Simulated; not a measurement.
# GeS2 monolayer (2H): modes against uniaxial strain along the armchair direction, normal to a, with the width clamped, part 2 of 3

Wanted: the shifts of the zone-centre modes of GeS2 monolayer (2H) with strain.

DFT PBE, scalar-relativistic, plane waves, PAW; PAW set soft_1.

So far: Starting point; Relaxation.

## Step 3: Tight relaxation

Phonons need small forces and stress, so the relaxation is finished with tight tolerances on 15×15×1 k points.

input.yaml reads:

```yaml
crystal:
  lattice:
    - [3.3843656698, 0.0, 0.0]
    - [-1.6921828349, 2.9309466457, 0.0]
    - [0.0, 0.0, 30.0]
  atoms:
    - { symbol: Ge, position: [0.3333333333, 0.6666666667, 0.3333333333] }
    - { symbol: S, position: [0.6666666667, 0.3333333333, 0.3844870163] }
    - { symbol: S, position: [0.6666666667, 0.3333333333, 0.2821796503] }
  periodic: [true, true, false]
kpoints:
  mp_grid: { grid: [15, 15, 1] }
hamiltonian:
  xc: pbe
  pseudopotentials: { kind: paw, paw: { folder: soft_1 } }
scf:
  occupations: { method: methfessel_paxton, width: 0.2 }
output:
  forces: true
  stress: true
  eigenvalues: true
  write_density: true
  write_potential: true
  elf: true
  volumetric_format: npy
relax:
  adjacent_minimum: "off"
  f_tol: 0.001
  max_steps: 60
  cell: { stress_2d_tol: 0.002 }
```

Started as:

```bash
dft run input.yaml --threads 4 --pin off --max-ram 16384MiB --backend cpu --events-out ev --progress --plain --runs-dir out
```

Numbers of over 12 decimals in the logs are rounded to 6 here.

Log:

```text
[...]
Crystal: 3 atoms, lattice volume = 297.582 Å³
Basis set: ecut = 420 eV, 5825 PW (Γ), exchange–correlation on 48×48×432 points (8 copies of the dense FFT grid, shifted against one another)
Bands: 17, of which v1, the nominal top of the filled ones, is band 13 counted from 1 (12 counted from 0)
Symmetry: 12 space group operations
[...]
° read free of the cell's end (the report's vacuum.weakly_bound_levels)
--- Relaxed structure (4 steps of the walk, 3 accepted, 1 SCFs on fresh bases) ---
[...]
cell:  # Å, volume = 297.5284 Å³
    - [3.384062, 0, 0]
    - [-1.692031, 2.930683, 0]
    - [0, 0, 30.0]
  atoms:
    - { symbol: Ge, position: [0.333333, 0.666667, 0.333333] }
    - { symbol: S, position: [0.666667, 0.333333, 0.384489] }
    - { symbol: S, position: [0.666667, 0.333333, 0.282177] }
[key lines of the parts left out:]
SCF converged after 11 iterations
Free energy (F): -6098.627670 eV
Fermi energy:    -5.981818 eV
P = ½ c Tr σ = -0.0003 N/m
```

It took 23 s on 4 threads of Arm Neoverse V1, shared host; peak memory 0.61 GiB; 90 s of CPU time.

Little changed from the start: no atom moved by 0.005 Å and no cell edge by 0.1 %.

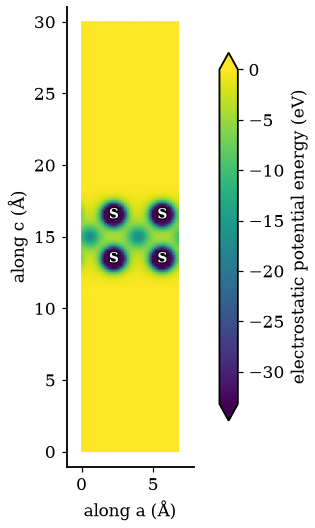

Electrostatic potential energy in the ac plane at fractional y = 0.333, with atoms of S within 0.2 Å of it. With pseudopotentials it is smooth inside the atoms' cores, unlike the true potential.

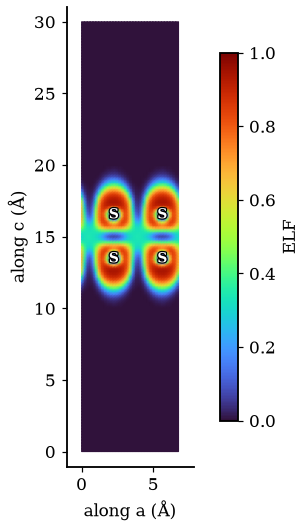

ELF in the ac plane at fractional y = 0.333, with atoms of S within 0.2 Å of it. It is the smooth field of the valence electrons, not physical close to the nuclei.

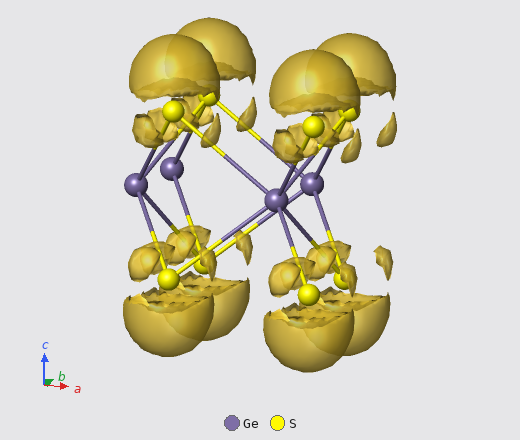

Surface of ELF = 0.85. 2×2×1 cells are drawn.

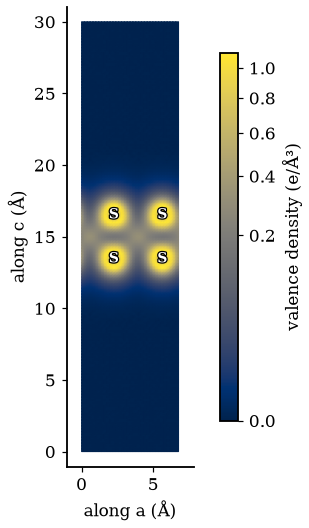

Valence density in the ac plane at fractional y = 0.333, with atoms of S within 0.2 Å of it. It is the smooth field of the valence electrons, not physical close to the nuclei. The colour scale is stretched toward low values.

The largest force component left is 0.42 meV/Å, within the tolerances set.

## Step 4: Modes at rest

The force constants come from the linear response of the density to a displacement.

The modes at rest are the reference of the series.

input.yaml, the sections that differ from step 3:

```yaml
crystal:
  lattice:
    - [3.3840616871, 0.0, 0.0]
    - [-1.6920308435, 2.930683389, 0.0]
    - [0.0, 0.0, 30.0]
  atoms:
    - { symbol: Ge, position: [0.3333333333, 0.6666666667, 0.3333333333] }
    - { symbol: S, position: [0.6666666667, 0.3333333333, 0.3844891739] }
    - { symbol: S, position: [0.6666666667, 0.3333333333, 0.2821774928] }
  periodic: [true, true, false]
output:
  eigenvalues: true
phonons:
  method: dfpt
# kpoints, hamiltonian, scf: as in step 3
# relax: removed
```

Log:

```text
[...]
Crystal: 3 atoms, lattice volume = 297.528 Å³
Basis set: ecut = 420 eV, 5825 PW (Γ), exchange–correlation on 48×48×432 points (8 copies of the dense FFT grid, shifted against one another)
Bands: 17, of which v1, the nominal top of the filled ones, is band 13 counted from 1 (12 counted from 0)
Symmetry: 12 space group operations
k-points: 64 of 225 (irreducible under 2 space group operations, time reversal used)
[...]
SCF iter   1: F=—  HF=-6099.025351 eV  |F-HF|=—  |Δ(HF+E_count)|=         —  Δρ=2.08e-2  dr2=1.55e0  ethr=3.10e-3  ⟨swp⟩=12.9  Hψ=9809  notcnv=0
[...]
SCF iter  11: F=-6098.627670 eV  HF=-6098.627670 eV  |F-HF|=6.28e-11  |Δ(HF+E_count)|=  5.30e-10  S|Δr|=    0.00e0  Δρ=1.34e-8  dr2=6.17e-13  ethr=1.00e-12  ⟨swp⟩=14.1  Hψ=9544  notcnv=0
SCF 1 converged in 11 iterations: F = -6098.627670 eV  dr2 = 6.17e-13
[...]
DFPT response loops at Γ: preconditioner auto → none (partly filled bands, converged f_vac=0.766); β = 0.50; Broyden in place of MSR1
SCF converged after 11 iterations
[...]
Free energy (F): -6098.627670 eV
[...]
Internal energy: -6098.627011 eV  (E = F + TS)
E sigma→0 (E₀):  -6098.627505 eV
Entropy (-TS):   -0.000658 eV (-0.219 meV/atom)
Fermi energy:    -5.981818 eV
Step filling:    the computed levels leave a gap of 0.0000 eV = 0.0 smearing widths at the electron count; against every level under it full and every level over it empty, smearing changes F+E_penalty+E_count by -0.025 meV and its σ→0 estimate by +0.140 meV
[...]
--- Band table (eV; the first three rows and the last of 64) ---
  k-point 0: bands = [... 9 lower, -6.9803, -6.9803, -5.8629, -5.8629, -5.0433, -1.7087, -1.7087, -1.1767]
  k-point 1: bands = [... 9 lower, -7.5364, -7.0921, -6.1748, -5.9148, -4.6853, -1.8769 (-1.8769°), -1.5770, -0.9449]
  k-point 2: bands = [... 9 lower, -8.0037, -7.3782, -6.8678, -6.0554, -4.3309, -2.1500, -1.2619, -0.5116]
  k-point 63: bands = [... 9 lower, -10.2210, -9.9941, -7.9107, -6.6388, -4.9623, -2.6681, -0.5275, -0.1831]
  ° read free of the cell's end (the report's vacuum.weakly_bound_levels)
--- Phonons (Γ-DFPT): 4 representative perturbations + reference, on 64 of 225 k-points (Σ response iterations 14) ---
  k mesh reduced under 2 symmetry operations, with k and −k counted as one. Each operation leaves every solved perturbation unchanged. A smaller set is not used because it would not reduce the number of displacements times k-points to solve
  ASR residual: 1.057e-5 → 0.000e0 eV/Å²; symmetrization residual: 1.947e-5 eV/Å²
  ASR residual per site (eV/Å²): 1.06e-5 4.40e-6 4.40e-6
  Γ frequencies (cm⁻¹): -194.42 -194.42 0.00 0.00 0.00 176.56 176.56 334.39 360.72
  non-analytic LO–TO correction: not included (Born effective charges unavailable; polar crystals: no LO–TO splitting at Γ)
```

The job ended after 42 s (4 threads; peak memory 1.4 GiB).

This step gave:

| Quantity | Value |
| --- | --- |
| sum-rule residual before enforcement | 1.06e-5 eV/Å² |
| point group | -6m2 |
| highest optical mode at the zone centre (no LO-TO term) | 360.7 cm⁻¹ |
| lowest optical zone-centre mode | -194.4 cm⁻¹ |

Patterns of degenerate modes are one choice out of their space. The modes at Γ (shares of kinetic energy by element, %) (negative means imaginary):

| mode | frequency (cm⁻¹) | symmetry | Ge % | S % |
| --- | --- | --- | --- | --- |
| 1 | -194.4 | E'' | 0 | 100 |
| 2 | -194.4 | E'' | 0 | 100 |
| 3 | 0.0 | acoustic | 53 | 47 |
| 4 | 0.0 | acoustic | 53 | 47 |
| 5 | 0.0 | acoustic | 53 | 47 |
| 6 | 176.6 | E' | 47 | 53 |
| 7 | 176.6 | E' | 47 | 53 |
| 8 | 334.4 | A2'' | 47 | 53 |
| 9 | 360.7 | A1' | 0 | 100 |

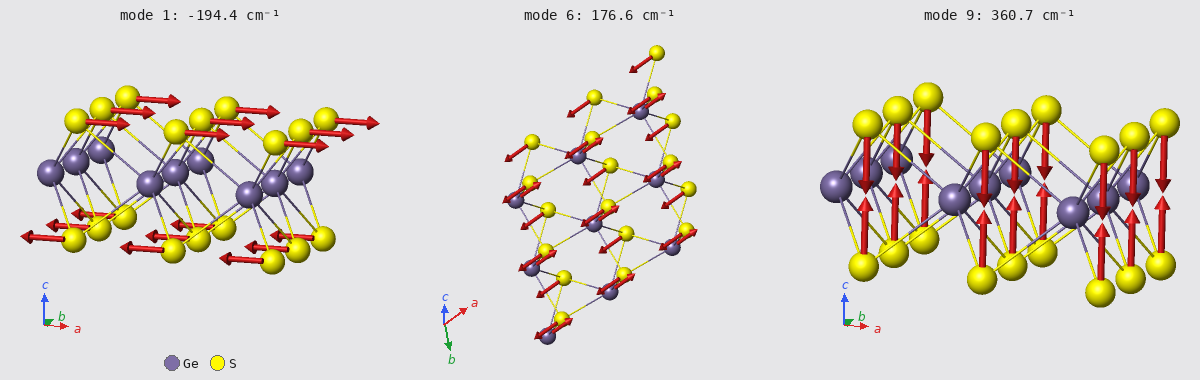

Displacement patterns of modes 1, 6 and 9 at Γ; arrows are exaggerated. 3×3×1 cells are drawn.

Before it was imposed, the acoustic sum rule was missed by 1.1e-5 eV/Å². Small misses are needed for a sound result but don't prove that mesh and cutoff are converged. The lowest optical mode is imaginary, 194.4i cm⁻¹, so the energy falls along it.

## Step 5: A member of the series: uniaxial strain of +5 % along the armchair direction, normal to a, with the width clamped

The cell takes a uniaxial strain of +5 % along the armchair direction, normal to a, with the width clamped. The cell is held, and the atoms relax in it.

input.yaml, the sections that differ from step 4:

```yaml
crystal:
  lattice:
    - [3.3840616871, 0.0, 0.0]
    - [-1.6920308435, 3.0772175585, 0.0]
    - [0.0, 0.0, 30.0]
  atoms:
    - { symbol: Ge, position: [0.3315654106, 0.6631308211, 0.3333333333] }
    - { symbol: S, position: [0.6675506281, 0.3351012561, 0.3844936404] }
    - { symbol: S, position: [0.6675506281, 0.3351012561, 0.2821730262] }
  periodic: [true, true, false]
output:
  forces: true
  stress: true
  eigenvalues: true
relax:
  adjacent_minimum: "off"
  f_tol: 0.001
  max_steps: 60
# kpoints, hamiltonian, scf: as in step 4
# phonons: removed
```

Log:

```text
[...]
F+E_penalty+E_count = -6098.56130486 eV   max|allowed force component| = 5.161e-4 eV/Å
  cell:  # Å, volume = 312.4048 Å³
    - [3.3840616871, -2.7492907928464893e-11, 0.0]
    - [-1.692030843525, 3.077218, 0.0]
    - [0.0, 0.0, 30.0]
  atoms:
    - { symbol: Ge, position: [0.330472, 0.660943, 0.3333333333] }
    - { symbol: S, position: [0.668098, 0.336195, 0.384523] }
    - { symbol: S, position: [0.668098, 0.336195, 0.282144] }
[key lines of the parts left out:]
SCF converged after 3 iterations
Free energy (F): -6098.561305 eV
Fermi energy:    -6.193207 eV
P = ½ c Tr σ = -2.7048 N/m
```

It took 47 s on 4 threads; peak memory 0.78 GiB; 3.1 min of CPU time.

Step by step:

| step | energy less that of the first step (eV) | largest force component (eV/Å) |
| --- | --- | --- |
| 1 | 0.0000 | 0.0245 |
| 2 | 0.0000 | 0.0196 |
| 3 | -0.0001 | 0.0149 |
| 4 | -0.0001 | 0.0005 |
| 5 | -0.0001 | 0.0005 |

Forces are held to the 4 operations that the run works with; a distortion that breaks them can't arise in this run.

Final coordinates:

```cif
data_structure
_symmetry_space_group_name_H-M 'P 1'
_symmetry_Int_Tables_number 1
_cell_length_a 3.3841
_cell_length_b 3.5117
_cell_length_c 30.0000
_cell_angle_alpha 90.000
_cell_angle_beta 90.000
_cell_angle_gamma 118.805
_cell_volume 312.40
loop_
_atom_site_label
_atom_site_type_symbol
_atom_site_fract_x
_atom_site_fract_y
_atom_site_fract_z
_atom_site_occupancy
Ge1 Ge 0.33047 0.66094 0.33333 1
S2 S 0.66810 0.33620 0.38452 1
S3 S 0.66810 0.33620 0.28214 1
```

This step gave:

| Item | Value |
| --- | --- |
| area per atom | 3.471 Å² |

The largest force component left is 0.52 meV/Å.

## Step 6: Zone-centre modes of the member: uniaxial strain of +5 % along the armchair direction, normal to a, with the width clamped

The zone-centre modes follow for uniaxial strain of +5 % along the armchair direction, normal to a, with the width clamped.

input.yaml, the sections that differ from step 5:

```yaml
crystal:
  lattice:
    - [3.3840616871, 0.0, 0.0]
    - [-1.6920308435, 3.0772175585, 0.0]
    - [0.0, 0.0, 30.0]
  atoms:
    - { symbol: Ge, position: [0.3304716016, 0.6609432031, 0.3333333333] }
    - { symbol: S, position: [0.6680975326, 0.3361950651, 0.3845229639] }
    - { symbol: S, position: [0.6680975326, 0.3361950651, 0.2821437027] }
  periodic: [true, true, false]
output:
  eigenvalues: true
phonons:
  method: dfpt
# kpoints, hamiltonian, scf: as in step 5
# relax: removed
```

Log:

```text
zone centre: on kpoints.mp_grid the ground state, and the responses unless they are solved on pairs of k-points, stand on 64 of the mesh's 225 k-points, reduced under 2 symmetry operations, with k and −k counted as one. Each operation leaves every solved displacement unchanged or reverses it
[...]
Crystal: 3 atoms, lattice volume = 312.405 Å³
Basis set: ecut = 420 eV, 6075 PW (Γ), exchange–correlation on 48×48×432 points (8 copies of the dense FFT grid, shifted against one another)
Bands: 17, of which v1, the nominal top of the filled ones, is band 13 counted from 1 (12 counted from 0)
Symmetry: 4 space group operations
k-points: 64 of 225 (irreducible under 2 space group operations, time reversal used)
[...]
SCF iter   1: F=—  HF=-6098.976159 eV  |F-HF|=—  |Δ(HF+E_count)|=         —  Δρ=2.01e-2  dr2=1.64e0  ethr=3.10e-3  ⟨swp⟩=13.0  Hψ=9623  notcnv=0
[...]
SCF iter  11: F=-6098.561305 eV  HF=-6098.561305 eV  |F-HF|=5.33e-10  |Δ(HF+E_count)|=   6.38e-9  S|Δr|=    0.00e0  Δρ=4.04e-8  dr2=3.87e-12  ethr=1.00e-12  ⟨swp⟩=14.9  Hψ=9732  notcnv=0
SCF 1 converged in 11 iterations: F = -6098.561305 eV  dr2 = 3.87e-12
[...]
SCF converged after 11 iterations
[...]
Free energy (F): -6098.561305 eV
[...]
Internal energy: -6098.566606 eV  (E = F + TS)
E sigma→0 (E₀):  -6098.562630 eV
Entropy (-TS):   0.005301 eV (1.767 meV/atom)
Fermi energy:    -6.193189 eV
[...]
--- Band table (eV; the first three rows and the last of 64) ---
  k-point 0: bands = [... 9 lower, -7.2974, -7.1387, -6.2068, -5.9934, -5.5781, -2.3369, -1.7087, -1.6504]
  k-point 1: bands = [... 9 lower, -7.8370, -7.2207, -6.4744, -6.0307, -5.1782, -2.4379, -1.6065, -1.4164]
  k-point 2: bands = [... 9 lower, -7.9492, -7.4356, -7.0284, -6.1329, -4.7290, -2.5972, -1.3518, -0.9516]
  k-point 63: bands = [... 9 lower, -10.2377, -9.8711, -7.8327, -6.5743, -5.2829, -2.7976, -1.2129, -0.7134]
[...]
ASR residual: 4.515e-5 → 0.000e0 eV/Å²; symmetrization residual: 6.519e-6 eV/Å²
  ASR residual per site (eV/Å²): 4.51e-5 1.40e-5 1.40e-5
  Γ frequencies (cm⁻¹): -216.03 -200.64 0.00 0.00 0.00 138.51 173.35 313.57 361.52
[...]
```

Wall time 74 s (4 threads); peak memory 1.5 GiB; 4.7 min of CPU time.

Numbers from this step:

* sum-rule residual before enforcement: 4.51e-5 eV/Å²
* point group: mm2
* highest optical mode at the zone centre (no LO-TO term): 361.5 cm⁻¹
* lowest optical zone-centre mode: -216.0 cm⁻¹

Patterns of degenerate modes are one choice out of their space. Modes at Γ, with each element's share of the kinetic energy (negative means imaginary):

| mode | frequency (cm⁻¹) | symmetry | Ge % | S % |
| --- | --- | --- | --- | --- |
| 1 | -216.0 | B1 | 0 | 100 |
| 2 | -200.6 | A2 | 0 | 100 |
| 3 | 0.0 | acoustic | 53 | 47 |
| 4 | 0.0 | acoustic | 53 | 47 |
| 5 | 0.0 | acoustic | 53 | 47 |
| 6 | 138.5 | A1 | 47 | 53 |
| 7 | 173.3 | B2 | 47 | 53 |
| 8 | 313.6 | B1 | 47 | 53 |
| 9 | 361.5 | A1 | 0 | 100 |

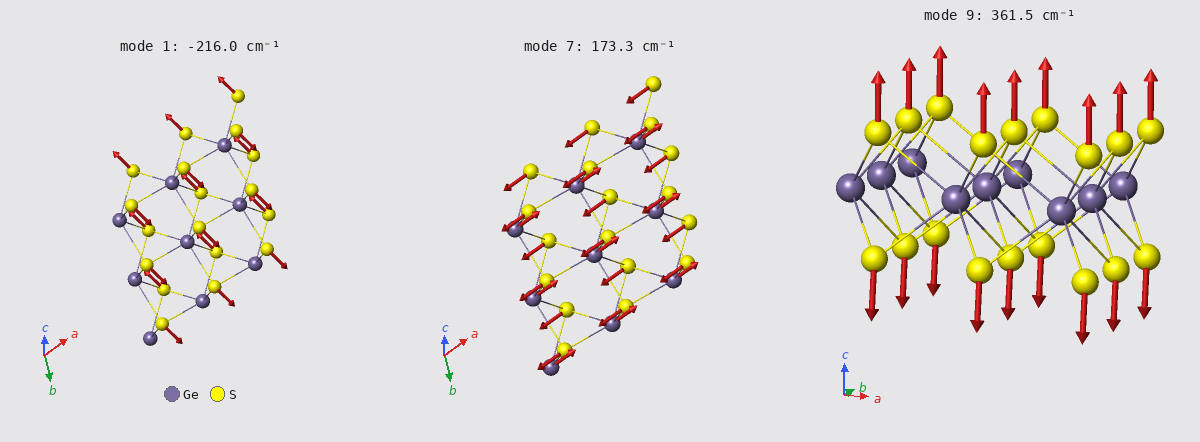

Displacement patterns of modes 1, 7 and 9 at Γ; arrows are exaggerated. 3×3×1 cells are drawn.

The lowest optical mode is imaginary, 216.0i cm⁻¹, so the energy falls along it, and the highest lies at 361.5 cm⁻¹.

## Step 7: Relaxation of a member: uniaxial strain of -3 % along the armchair direction, normal to a, with the width clamped

The cell takes a uniaxial strain of -3 % along the armchair direction, normal to a, with the width clamped. The cell is held, and the atoms relax in it.

input.yaml, the sections that differ from step 6:

```yaml
crystal:
  lattice:
    - [3.3840616871, 0.0, 0.0]
    - [-1.6920308435, 2.8427628873, 0.0]
    - [0.0, 0.0, 30.0]
  atoms:
    - { symbol: Ge, position: [0.3331652014, 0.6663304027, 0.3333333333] }
    - { symbol: S, position: [0.6667507326, 0.3335014653, 0.3845767996] }
    - { symbol: S, position: [0.6667507326, 0.3335014653, 0.2820898671] }
  periodic: [true, true, false]
output:
  forces: true
  stress: true
  eigenvalues: true
relax:
  adjacent_minimum: "off"
  f_tol: 0.001
  max_steps: 60
# kpoints, hamiltonian, scf: as in step 6
# phonons: removed
```

Log:

```text
[...]
Crystal: 3 atoms, lattice volume = 288.603 Å³
Basis set: ecut = 420 eV, 5713 PW (Γ), exchange–correlation on 48×48×432 points (8 copies of the dense FFT grid, shifted against one another)
Bands: 17, of which v1, the nominal top of the filled ones, is band 13 counted from 1 (12 counted from 0)
Symmetry: 4 space group operations
[...]
--- Relaxed structure (5 steps of the walk, 5 accepted, 0 SCFs on fresh bases) ---
  F+E_penalty+E_count = -6098.60037445 eV   max|allowed force component| = 1.245e-4 eV/Å
  cell:  # Å, volume = 288.6025 Å³
    - [3.3840616871, -2.976036425325961e-11, 0.0]
    - [-1.692030843525, 2.842763, 0.0]
    - [0.0, 0.0, 30.0]
  atoms:
    - { symbol: Ge, position: [0.332875, 0.665750, 0.333333] }
    - { symbol: S, position: [0.666896, 0.333792, 0.384640] }
    - { symbol: S, position: [0.666896, 0.333792, 0.282027] }
[key lines of the parts left out:]
SCF converged after 2 iterations
Free energy (F): -6098.600374 eV
Fermi energy:    -5.869743 eV
P = ½ c Tr σ = 1.9940 N/m
```

Run time: 42 s. Hardware: 4 threads; peak memory 0.74 GiB.

Hardly anything moved in the relaxation; the energy changed by under 0.2 meV an atom.

This step gave:

```yaml
area_per_atom: 3.207 Å²
```

The largest force component left is 0.12 meV/Å.

(Continued in part 3 of 3.)

[Logs are printed without paths, hosts, clocks, repeated set-up lines and the standing remarks that a program may print on its own settings, such as how far it seeks lower states.]

[Hosts, paths, dates, database ids (printed as entryN), source tags and the programs' standing remarks are cut or masked in the printed files.]
